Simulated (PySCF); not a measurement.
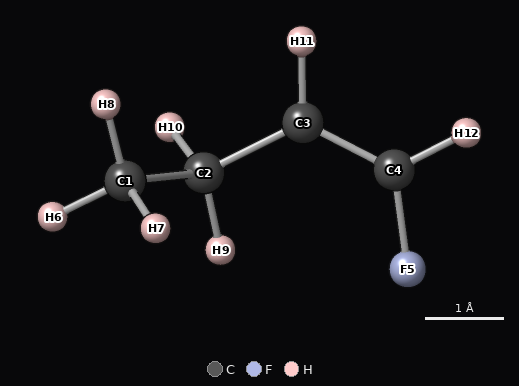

The structure as given in the input (ball-and-stick view, seen at a tilt; atoms are numbered from 1 in the order of the input). Bond lengths as drawn: C–C 1.33 to 1.53 Å, C–F 1.34 Å and C–H 1.09 to 1.10 Å.

**C4H7F: one change and its effect**

System: C4H7F.
Method of run 1: TDDFT PBE0/def2-TZVP, vertical, gas phase, core orbitals frozen in the response (PySCF 2.14.0).

The geometry comes from this level: PBE0-D3(BJ)/def2-SVP. Text and figures count atoms from 1; the logs count them from 0 in places.

### The input, run 1
```
{"job": {"kind": "uv", "xc": "PBE0", "basis": "def2-TZVP"}, "charge": 0, "multiplicity": 1}
C     -1.581173    -0.334355     0.128377
C     -0.409202     0.630915    -0.028551
C      0.890044     0.052814     0.434592
C      1.924734    -0.240524    -0.347674
F      1.917332    -0.022542    -1.664859
H     -2.522917     0.128180    -0.204415
H     -1.422002    -1.247015    -0.465785
H     -1.712003    -0.640941     1.178355
H     -0.312856     0.939748    -1.080453
H     -0.617241     1.548954     0.548787
H      1.011716    -0.175346     1.498400
H      2.867988    -0.672951    -0.002157
```

The first line tells a small driver script what to run in PySCF; the rest is the geometry in Å.

Launched with:
```bash
OMP_NUM_THREADS=1 python <driver script> task.json out
```

Hardware: 1 CPU thread, shared host.

### Output (run 1)
```
coarse grid: 9776 points
cycle   1  E = -256.2222576373  dE =  4.150e-01  |g| = 5.007e-01  |ddm| = 2.433e+00
cycle   2  E = -256.1864554768  dE =  3.580e-02  |g| = 6.706e-01  |ddm| = 9.321e-01
cycle   3  E = -256.2716122838  dE = -8.516e-02  |g| = 7.364e-02  |ddm| = 5.586e-01
cycle   4  E = -256.2726384310  dE = -1.026e-03  |g| = 3.539e-02  |ddm| = 7.643e-02
cycle   5  E = -256.2729128809  dE = -2.744e-04  |g| = 1.054e-02  |ddm| = 3.117e-02
cycle   6  E = -256.2729324351  dE = -1.955e-05  |g| = 3.784e-03  |ddm| = 1.030e-02
cycle   7  E = -256.2729354346  dE = -3.000e-06  |g| = 4.146e-04  |ddm| = 2.543e-03
final grid: 94040 points
cycle   8  E = -256.2661682079  dE = -5.852e-05  |g| = 6.797e-03  |ddm| = 4.727e-02
cycle   9  E = -256.2661643897  dE =  3.818e-06  |g| = 7.926e-03  |ddm| = 9.819e-03
cycle  10  E = -256.2661791138  dE = -1.472e-05  |g| = 1.215e-03  |ddm| = 5.472e-03
cycle  11  E = -256.2661793729  dE = -2.591e-07  |g| = 3.462e-04  |ddm| = 1.300e-03
cycle  12  E = -256.2661793970  dE = -2.414e-08  |g| = 9.538e-05  |ddm| = 2.960e-04
cycle  13  E = -256.2661793989  dE = -1.912e-09  |g| = 2.725e-05  |ddm| = 8.468e-05
cycle  14  E = -256.2661793991  dE = -1.504e-10  |g| = 7.086e-06  |ddm| = 2.370e-05
converged SCF energy = -256.2661793991

Static polarisability (au): isotropic 50.232, principal 40.836 45.892 63.969

Singlet excitations
state   eV       nm        f      main configurations
  1   7.1480    173.5   0.13276   H->L+1 0.57, H->L 0.39
  2   7.4784    165.8   0.28370   H->L 0.54, H->L+1 0.30, H->L+2 0.10
  3   7.9201    156.5   0.02428   H->L+2 0.85
  4   8.5016    145.8   0.00174   H->L+3 0.47, H-2->L 0.23, H->L+4 0.21
  5   8.5648    144.8   0.00608   H-2->L 0.55, H->L+3 0.20, H-1->L 0.14
  6   8.6448    143.4   0.00352   H-1->L 0.81
  7   8.7437    141.8   0.02383   H->L+4 0.72, H->L+3 0.21
  8   8.9951    137.8   0.00669   H->L+5 0.85
  9   9.4289    131.5   0.00338   H-3->L 0.59, H-4->L 0.16, H-2->L 0.08
 10   9.5237    130.2   0.00284   H->L+6 0.85, H->L+8 0.09

Triplet excitations (Tamm-Dancoff, eV): 4.3872 6.9742 7.6725 8.1030
```

The input of run 2 differs as follows (lines with − go, lines with + come):
```diff
-"basis": "def2-TZVP"
+"basis": "aug-cc-pVDZ"
```

What does this change do to the results?

The total energy of run 2 is 44.2 kcal/mol higher, which measures the change of settings and not a stability. The LUMO goes from 0.50 to −0.07 eV. The dipole moment goes from 1.28 to 1.31 D. The lowest excitation goes from 7.15 to 6.12 eV. The strongest computed line goes from 7.48 to 7.24 eV (the strongest in each run, whichever transition that is). Diffuse functions give room to the loosely bound empty orbitals, which lowers the LUMO. The number of SCF iterations is the same. The basis functions go from 197 to 178.

### Output (run 2)
```
coarse grid: 9776 points
cycle   1  E = -256.1442894278  dE =  4.411e-01  |g| = 4.546e-01  |ddm| = 8.271e+00
cycle   2  E = -256.1115418909  dE =  3.275e-02  |g| = 6.079e-01  |ddm| = 1.865e+00
cycle   3  E = -256.1887779179  dE = -7.724e-02  |g| = 6.870e-02  |ddm| = 1.058e+00
cycle   4  E = -256.1897846183  dE = -1.007e-03  |g| = 3.073e-02  |ddm| = 2.113e-01
cycle   5  E = -256.1899970922  dE = -2.125e-04  |g| = 8.946e-03  |ddm| = 7.470e-02
cycle   6  E = -256.1900116599  dE = -1.457e-05  |g| = 3.402e-03  |ddm| = 2.202e-02
cycle   7  E = -256.1900142120  dE = -2.552e-06  |g| = 3.630e-04  |ddm| = 5.796e-03
final grid: 94040 points
cycle   8  E = -256.1957461173  dE = -2.832e-05  |g| = 7.405e-03  |ddm| = 1.803e-01
cycle   9  E = -256.1957395513  dE =  6.566e-06  |g| = 9.346e-03  |ddm| = 4.325e-02
cycle  10  E = -256.1957597923  dE = -2.024e-05  |g| = 1.343e-03  |ddm| = 1.940e-02
cycle  11  E = -256.1957601675  dE = -3.752e-07  |g| = 2.187e-04  |ddm| = 2.783e-03
cycle  12  E = -256.1957601772  dE = -9.719e-09  |g| = 9.218e-05  |ddm| = 5.896e-04
cycle  13  E = -256.1957601790  dE = -1.805e-09  |g| = 2.488e-05  |ddm| = 2.011e-04
cycle  14  E = -256.1957601791  dE = -1.401e-10  |g| = 6.714e-06  |ddm| = 6.027e-05
converged SCF energy = -256.1957601791

Static polarisability (au): isotropic 53.293, principal 44.655 48.495 66.728

Singlet excitations
state   eV       nm        f      main configurations
  1   6.1173    202.7   0.02906   H->L 0.82, H->L+1 0.15
  2   6.6069    187.7   0.04807   H->L+1 0.66, H->L+2 0.17, H->L 0.11
  3   6.8716    180.4   0.01627   H->L+4 0.45, H->L+2 0.35, H->L+3 0.11
  4   6.9393    178.7   0.01331   H->L+4 0.50, H->L+2 0.24, H->L+3 0.23
  5   7.2430    171.2   0.21603   H->L+3 0.43, H->L+5 0.24, H->L+2 0.11
  6   7.5609    164.0   0.09677   H->L+5 0.64, H->L+3 0.14, H->L+2 0.10
  7   7.6853    161.3   0.00447   H->L+6 0.90
  8   7.8775    157.4   0.02897   H->L+7 0.92
  9   8.1697    151.8   0.01316   H->L+8 0.83, H->L+9 0.10
 10   8.2071    151.1   0.01918   H->L+9 0.78, H->L+8 0.11

Triplet excitations (Tamm-Dancoff, eV): 4.3810 6.0085 6.5831 6.8280
```

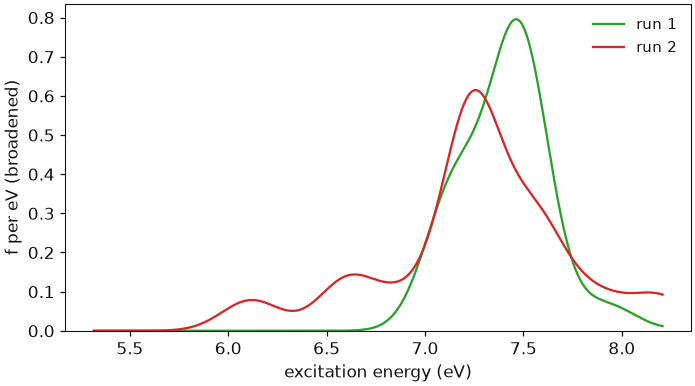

Absorption of the two runs from their computed states, each broadened by a Gaussian of 0.35 eV full width; the range ends where the shorter list of states ends.

### The two runs side by side

```tsv
quantity	run 1	run 2
outcome	converged	converged
total energy (hartree)	−256.266179	−256.195760
HOMO (eV)	−7.19	−7.21
LUMO (eV)	0.50	−0.07
dipole moment (D)	1.28	1.31
lowest excitation (eV)	7.15	6.12
SCF iterations	14	14
strongest computed line (eV)	7.48	7.24
basis functions	197	178
wall time (shared host)	17 s	17 s
```

Hardware for the timed runs behind this: one thread of Arm Neoverse V2. The machines were shared with other jobs.
